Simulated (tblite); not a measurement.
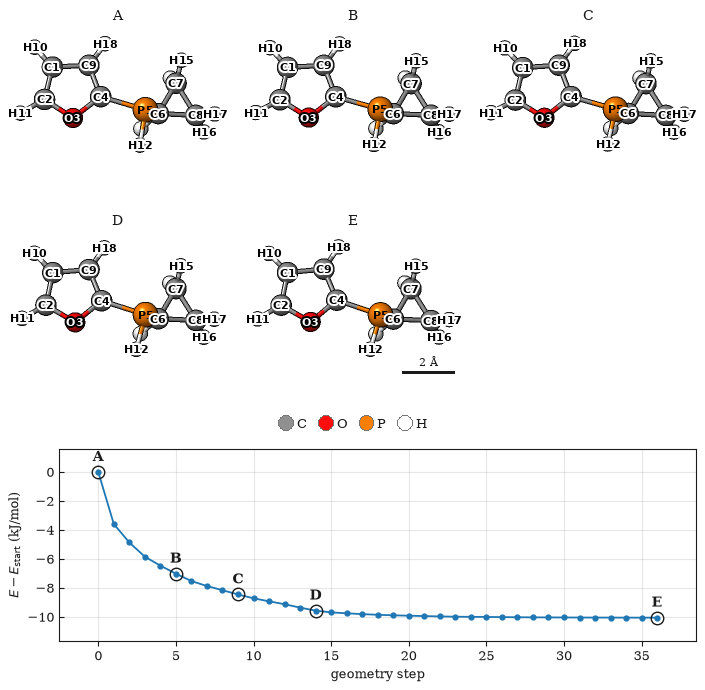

Frames of a relaxation of C7H9OP, marked on the history of the run. A ball-and-stick model, seen at a tilt.

Theory: GFN2-xTB geometry optimisation, gas phase (tblite). 

Q: What happens along the run?

A: The energy falls by 10.0 kJ/mol in 36 geometry steps. The largest move after the best rigid fit is that of an H atom, 0.21 Å. Largest moves by element: H 0.21 Å, O 0.11 Å, C 0.09 Å, P 0.03 Å. Among the contacts that change: C–O 1.379 → 1.351 Å, C–H 1.097 → 1.080 Å, H–P 1.415 → 1.399 Å, C–C 1.491 → 1.502 Å. Bond angles that change, for instance: C–P–H 98.5° → 93.0°, O–C–P 123.4° → 118.0°, P–C–C 127.0° → 131.9°. From step 0 to 5: an H atom moves most (0.06 Å), energy −7.01 kJ/mol. From step 5 to 9: an H atom moves most (0.06 Å), energy −1.43 kJ/mol. From step 9 to 14: an H atom moves most (0.07 Å), energy −1.11 kJ/mol. From step 14 to 36: an H atom moves most (0.05 Å), energy −0.49 kJ/mol.

Run time: the GFN2-xTB geometry optimisation behind this (18 atoms in its input) took 0.26 s of wall time on one thread of Arm Neoverse V1, with a peak memory of 0.24 GiB. The host was shared, so the time is rough.
